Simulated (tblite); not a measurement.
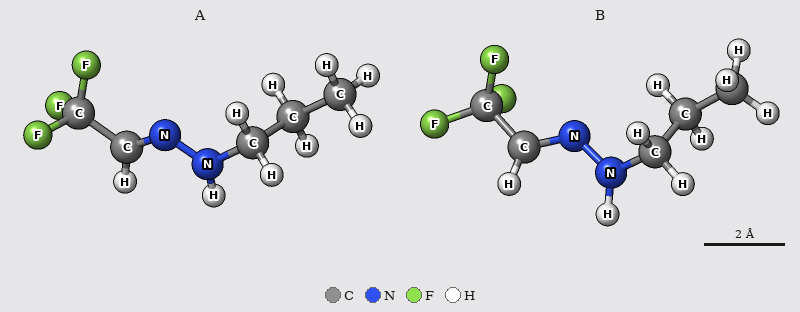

Two geometries of C5H9F3N2, drawn at one scale. One is the start of a relaxation, the other its converged end. Style: ball-and-stick. Shown at a tilt.

These are results of tblite 0.8.0, GFN2-xTB geometry optimisation, gas phase, not measurements. 

Which one is relaxed?

Answer. Structure A is the relaxed one. The energy falls by 1.386 eV in 147 geometry steps. The atom that moves furthest after the best rigid fit is an H atom (1.48 Å). Largest moves by element: H 1.48 Å, F 1.10 Å, N 0.52 Å, C 0.37 Å. Among the contacts that change: N–N 1.399 → 1.300 Å, H–N 1.072 → 1.020 Å, C–F 1.385 → 1.335 Å, C–H 1.132 → 1.093 Å. Bond angles that change, for instance: C–C–F 104.9° → 111.5°, C–C–F 107.6° → 113.8°, F–C–F 111.4° → 105.3°. Among other motions, groups turn about C–C by about 80°, C–N by about 45°, N–N by about 45°.

The GFN2-xTB geometry optimisation behind this (19 atoms in its input) needed 0.97 s (wall time) on one thread of AMD EPYC 9R45, with a peak memory of 0.18 GiB. The host was shared with other jobs, which can slow a run.
